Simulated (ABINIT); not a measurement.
**Run report: FeO, hubbard response calculation (part 1 of 3)**

FeO (4 atoms in the cell), computed with Kohn-Sham DFT of a periodic cell, PBEsol, DFT+U, JTH PAW PBE v2.0, spin-polarised (ABINIT 10.8.3).

The structure was built on a prototype by a generator; it need not be a known phase.

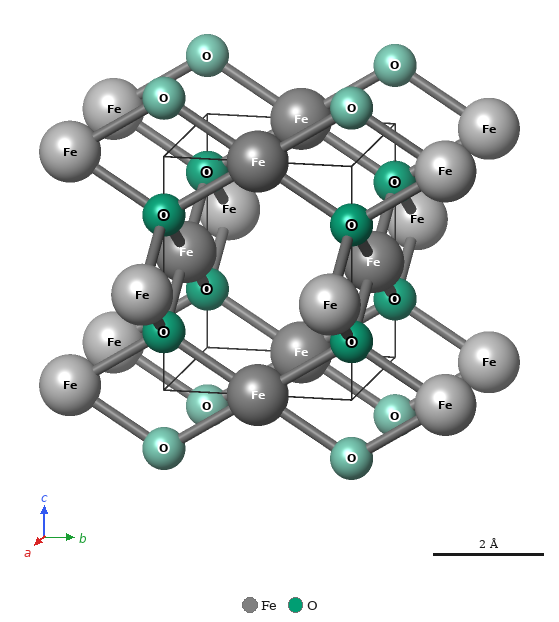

The structure (ball-and-stick view of the cell of the calculation, seen slightly off an axis; neighbours outside the cell are drawn fainter).

### The input
```
# Datasets
ndtset 2

# Pseudopotentials
pp_dirpath "./"
pseudos "Fe.GGA_PBE-JTH.xml, O.GGA_PBE-JTH.xml"

# Structure
structure "poscar:POSCAR"
natom 4

# Plane-wave basis
ecut 598.650497 eV
pawecutdg 44.0
pawxcdev 0

# k points
kptopt 2
ngkpt 4 4 3
nshiftk 1
shiftk 0.0 0.0 0.0

# Exchange and correlation
ixc -116133

# Bands and occupations
nband 28
occopt 3
tsmear 0.05 eV

# Spin
nsppol 2
spinat
     0.0000000000     0.0000000000     3.0000000000
     0.0000000000     0.0000000000     3.0000000000
     0.0000000000     0.0000000000     0.0000000000
     0.0000000000     0.0000000000     0.0000000000
nsym 1

# DFT+U
usepawu 1
lpawu 2 -1
upawu 0.0 0.0 eV
jpawu 0.0 0.0 eV
dmatpuopt 1

# SCF cycle
nstep 120
tolvrs 1.0e-9

# Output
prteig 0
prtebands 0
prtden 0
prtwf 0

# Linear response
irdwfk 1
macro_uj 1
pawujat 1
pawujv1 -0.1 eV
pawujv2 0.1 eV
```

### File POSCAR
```
FeO
1.0
    3.5023808100      0.0000000000      0.0000000000
    0.0000000000      3.5023808100      0.0000000000
    0.0000000000      0.0000000000      4.3604723100
Fe O
2 2
Direct
    0.0000000000      0.5000000000      0.0000000000  Fe
    0.5000000000      0.0000000000      0.5000000000  Fe
    0.0000000000      0.0000000000      0.2500000000  O
    0.0000000000      0.0000000000      0.7500000000  O
```

### File gs.abi
```
# Pseudopotentials
pp_dirpath "./"
pseudos "Fe.GGA_PBE-JTH.xml, O.GGA_PBE-JTH.xml"

# Structure
structure "poscar:POSCAR"
natom 4

# Plane-wave basis
ecut 598.650497 eV
pawecutdg 44.0
pawxcdev 0

# k points
kptopt 2
ngkpt 4 4 3
nshiftk 1
shiftk 0.0 0.0 0.0

# Exchange and correlation
ixc -116133

# Bands and occupations
nband 28
occopt 3
tsmear 0.05 eV

# Spin
nsppol 2
spinat
     0.0000000000     0.0000000000     3.0000000000
     0.0000000000     0.0000000000     3.0000000000
     0.0000000000     0.0000000000     0.0000000000
     0.0000000000     0.0000000000     0.0000000000
nsym 1

# DFT+U
usepawu 1
lpawu 2 -1
upawu 0.0 0.0 eV
jpawu 0.0 0.0 eV
dmatpuopt 1

# SCF cycle
nstep 120
tolvrs 1.0e-9

# Output
prteig 0
prtebands 0
prtden 0
```

Launch command:
```bash
abinit gs.abi > log 2>&1
ln -s gso_WFK runi_DS1_WFK
ln -s gso_WFK runi_DS2_WFK
abinit run.abi > log 2>&1
lruj runo_DS1_LRUJ.nc runo_DS2_LRUJ.nc > lruj.log 2>&1
```

### Log
```
.Version 10.8.3 of ABINIT
 DATASET    1 : space group P1 (#  1); Bravais aP (primitive triclinic)
================================================================================
 Values of the parameters that define the memory need for DATASET  1.
     intxc =       0    ionmov =       0      iscf =      17    lmnmax =      18
     lnmax =       6     mgfft =      36  mpssoang =       3    mqgrid =    3001
     natom =       4  nloc_mem =       2    nspden =       2   nspinor =       1
    nsppol =       2      nsym =       1    n1xccc =       1    ntypat =       2
    occopt =       3   xclevel =       2
       mpw =        1796          nfft =       32400          nkpt =          26
 PAW method is used; the additional fine FFT grid is defined by:
   mgfftf=        50    nfftf =     80000
================================================================================
================================================================================

 DATASET    2 : space group P1 (#  1); Bravais aP (primitive triclinic)
================================================================================
 Values of the parameters that define the memory need for DATASET  2.
     intxc =       0    ionmov =       0      iscf =      17    lmnmax =      18
     lnmax =       6     mgfft =      36  mpssoang =       3    mqgrid =    3001
     natom =       4  nloc_mem =       2    nspden =       2   nspinor =       1
    nsppol =       2      nsym =       1    n1xccc =       1    ntypat =       2
    occopt =       3   xclevel =       2
       mpw =        1796          nfft =       32400          nkpt =          26
 PAW method is used; the additional fine FFT grid is defined by:
   mgfftf=        50    nfftf =     80000
================================================================================
================================================================================

--------------------------------------------------------------------------------
------------- Echo of variables that govern the present computation ------------
--------------------------------------------------------------------------------
 -outvars: echo values of preprocessed input variables --------
            acell      1.0000000000E+00  1.0000000000E+00  1.0000000000E+00 Bohr
              amu      5.58470000E+01  1.59994000E+01
         atvshift1      -0.00367   -0.00367   -0.00367   -0.00367   -0.00367
                        -0.00367   -0.00367   -0.00367   -0.00367   -0.00367
                         0.00000    0.00000    0.00000    0.00000    0.00000
                         0.00000    0.00000    0.00000    0.00000    0.00000
                         0.00000    0.00000    0.00000    0.00000    0.00000
                         0.00000    0.00000    0.00000    0.00000    0.00000
                         0.00000    0.00000    0.00000    0.00000    0.00000
                         0.00000    0.00000    0.00000    0.00000    0.00000
         atvshift2       0.00367    0.00367    0.00367    0.00367    0.00367
                         0.00367    0.00367    0.00367    0.00367    0.00367
                         0.00000    0.00000    0.00000    0.00000    0.00000
                         0.00000    0.00000    0.00000    0.00000    0.00000
                         0.00000    0.00000    0.00000    0.00000    0.00000
                         0.00000    0.00000    0.00000    0.00000    0.00000
                         0.00000    0.00000    0.00000    0.00000    0.00000
                         0.00000    0.00000    0.00000    0.00000    0.00000
           diemix      4.50000000E-01
        dmatpuopt           1
             ecut      2.20000000E+01 Hartree
           irdwfk           1
              ixc     -116133
           jdtset        1    2
           kptopt           2
         kptrlatt        4    0    0      0    4    0      0    0    3
          kptrlen      2.47202953E+01
            lpawu           2      -1
         macro_uj        1
            natom           4
            nband          28
        natvshift        5
           ndtset           2
            ngfft          30      30      36
          ngfftdg          40      40      50
             nkpt          26
           nspden           2
           nsppol           2
            nstep         120
             nsym           1
           ntypat           2
           occopt           3
        pawecutdg      4.40000000E+01 Hartree
           pawujv1    -3.6749322176E-03 Hartree
           pawujv2     3.6749322176E-03 Hartree
         pawxcdev           0
           prtden           0
        prtebands           0
           prteig           0
            prtwf           0
            rprim      6.6185405195E+00  0.0000000000E+00  0.0000000000E+00
                       0.0000000000E+00  6.6185405195E+00  0.0000000000E+00
                       0.0000000000E+00  0.0000000000E+00  8.2400984455E+00
          spgroup           1
           spinat      0.0000000000E+00  0.0000000000E+00  3.0000000000E+00
                       0.0000000000E+00  0.0000000000E+00  3.0000000000E+00
                       0.0000000000E+00  0.0000000000E+00  0.0000000000E+00
                       0.0000000000E+00  0.0000000000E+00  0.0000000000E+00
           tolvrs      1.00000000E-09
           tsmear      1.83746611E-03 Hartree
            typat      1  1  2  2
          usepawu           1
           useylm           1
           xangst      0.0000000000E+00  1.7511904050E+00  0.0000000000E+00
                       1.7511904050E+00  0.0000000000E+00  2.1802361550E+00
                       0.0000000000E+00  0.0000000000E+00  1.0901180775E+00
                       0.0000000000E+00  0.0000000000E+00  3.2703542325E+00
            xcart      0.0000000000E+00  3.3092702598E+00  0.0000000000E+00
                       3.3092702598E+00  0.0000000000E+00  4.1200492228E+00
                       0.0000000000E+00  0.0000000000E+00  2.0600246114E+00
                       0.0000000000E+00  0.0000000000E+00  6.1800738341E+00
             xred      0.0000000000E+00  5.0000000000E-01  0.0000000000E+00
                       5.0000000000E-01  0.0000000000E+00  5.0000000000E-01
                       0.0000000000E+00  0.0000000000E+00  2.5000000000E-01
                       0.0000000000E+00  0.0000000000E+00  7.5000000000E-01
            znucl       26.00000    8.00000

================================================================================

 chkinp: Checking input parameters for consistency, jdtset=   1.

 chkinp: Checking input parameters for consistency, jdtset=   2.

================================================================================
== DATASET  1 ==================================================================

--- !DatasetInfo
iteration_state: {dtset: 1, }
dimensions: {natom: 4, nkpt: 26, mband: 28, nsppol: 2, nspinor: 1, nspden: 2, mpw: 1796, }
cutoff_energies: {ecut:  22.0, pawecutdg:  44.0, }
electrons: {nelect:   4.40000000E+01, charge:   0.00000000E+00, occopt:   3.00000000E+00, tsmear:   1.83746611E-03, }
meta: {optdriver: 0, ionmov: 0, optcell: 0, iscf: 17, paral_kgb: 0, }
...

 Real(R)+Recip(G) space primitive vectors, cartesian coordinates (Bohr,Bohr^-1):
 R(1)=  6.6185405  0.0000000  0.0000000  G(1)=  0.1510907  0.0000000  0.0000000
 R(2)=  0.0000000  6.6185405  0.0000000  G(2)=  0.0000000  0.1510907  0.0000000
 R(3)=  0.0000000  0.0000000  8.2400984  G(3)=  0.0000000  0.0000000  0.1213578
 Unit cell volume ucvol=  3.6095816E+02 bohr^3
 Angles (23,13,12)=  9.00000000E+01  9.00000000E+01  9.00000000E+01 degrees

 Coarse grid specifications (used for wave-functions):

 getcut: wavevector=  0.0000  0.0000  0.0000  ngfft=  30  30  36
         ecut(hartree)=     22.000   => boxcut(ratio)=   2.06916

 Fine grid specifications (used for densities):

 getcut: wavevector=  0.0000  0.0000  0.0000  ngfft=  40  40  50
         ecut(hartree)=     44.000   => boxcut(ratio)=   2.02398

--- Pseudopotential description ------------------------------------------------
- pspini: atom type   1  psp file is ./Fe.GGA_PBE-JTH.xml
 Pseudopotential format is: paw10
 basis_size (lnmax)=  6 (lmn_size= 18), orbitals=   0   0   1   1   2   2
 Spheres core radius: rc_sph= 2.11531574
 Shapefunction is SIN type: shapef(r)=[sin(pi*r/rshp)/(pi*r/rshp)]**2
 Radius for shape functions =  1.80687083
 Compensation charge density is not taken into account in XC energy/potential

- pspini: atom type   2  psp file is ./O.GGA_PBE-JTH.xml
 Pseudopotential format is: paw10
 basis_size (lnmax)=  4 (lmn_size=  8), orbitals=   0   0   1   1
 Spheres core radius: rc_sph= 1.41465230
 Shapefunction is SIN type: shapef(r)=[sin(pi*r/rshp)/(pi*r/rshp)]**2
 Radius for shape functions =  1.20231231
 Compensation charge density is not taken into account in XC energy/potential

   3.13912831E+03                                ecore*ucvol(ha*bohr**3)
--------------------------------------------------------------------------------

-inwffil : will read wavefunctions from disk file runi_DS1_WFK

 ******************************************
 DFT+U Method used: FLL
 ******************************************

================================================================================

--- !BeginCycle
iteration_state: {dtset: 1, }
solver: {iscf: 17, nstep: 120, nline: 4, wfoptalg: 10, }
tolerances: {tolvrs: 1.00E-09, }
...

     iter   Etot(hartree)      deltaE(h)  residm     nres2   difmagsph maxmagsph
 ETOT  1  -280.82267236315    -2.808E+02 4.184E-05 3.015E-01 3.194E+00 3.194E+00
 ETOT  2  -280.83417861399    -1.151E-02 4.996E-04 1.494E+01 5.925E-01 3.595E+00
 ETOT  3  -280.82234247117     1.184E-02 2.654E-03 4.175E-02 5.499E-01 3.151E+00
 ETOT  4  -280.82253027661    -1.878E-04 4.927E-05 5.294E-02 2.994E-02 3.157E+00
 ETOT  5  -280.82250971925     2.056E-05 1.936E-05 7.832E-03 4.391E-02 3.120E+00
 ETOT  6  -280.82250741634     2.303E-06 1.048E-05 4.115E-04 9.581E-03 3.123E+00
 ETOT  7  -280.82250762621    -2.099E-07 1.010E-05 4.579E-05 3.207E-03 3.126E+00
 ETOT  8  -280.82250774742    -1.212E-07 5.996E-06 2.977E-05 7.722E-04 3.125E+00
 ETOT  9  -280.82250781814    -7.072E-08 6.905E-06 8.227E-06 4.741E-04 3.125E+00
 ETOT 10  -280.82250788363    -6.549E-08 4.067E-06 7.864E-05 1.172E-03 3.126E+00
 ETOT 11  -280.82250785656     2.707E-08 4.588E-06 7.944E-07 1.136E-03 3.125E+00
 ETOT 12  -280.82250786380    -7.240E-09 2.903E-06 3.447E-06 2.742E-04 3.125E+00
 ETOT 13  -280.82250786429    -4.887E-10 3.249E-06 1.500E-07 3.149E-04 3.125E+00
 ETOT 14  -280.82250786528    -9.929E-10 2.125E-06 5.502E-07 1.166E-04 3.125E+00
 ETOT 15  -280.82250786521     7.492E-11 2.677E-06 1.233E-07 4.429E-05 3.125E+00
 ETOT 16  -280.82250786539    -1.848E-10 1.535E-06 1.869E-07 2.337E-05 3.125E+00
 ETOT 17  -280.82250786539     1.251E-12 2.649E-06 9.913E-08 1.229E-05 3.125E+00
 ETOT 18  -280.82250786538     1.165E-11 1.104E-06 1.302E-08 2.492E-05 3.125E+00
 ETOT 19  -280.82250786538    -7.390E-13 2.626E-06 1.716E-10 1.268E-05 3.125E+00

 At SCF step   19       nres2   =  1.72E-10 < tolvrs=  1.00E-09 =>converged.

 Cartesian components of stress tensor (hartree/bohr^3)
  sigma(1 1)=  1.06915837E-03  sigma(3 2)= -1.90093869E-12
  sigma(2 2)=  1.06765216E-03  sigma(3 1)= -3.20170477E-12
  sigma(3 3)= -2.28430555E-04  sigma(2 1)=  1.23782011E-12
```

Timing: a run of the ABINIT calculation behind this (4 atoms in its input) took 11 min of wall time on one thread of Arm Neoverse V1. The host was shared with other jobs.
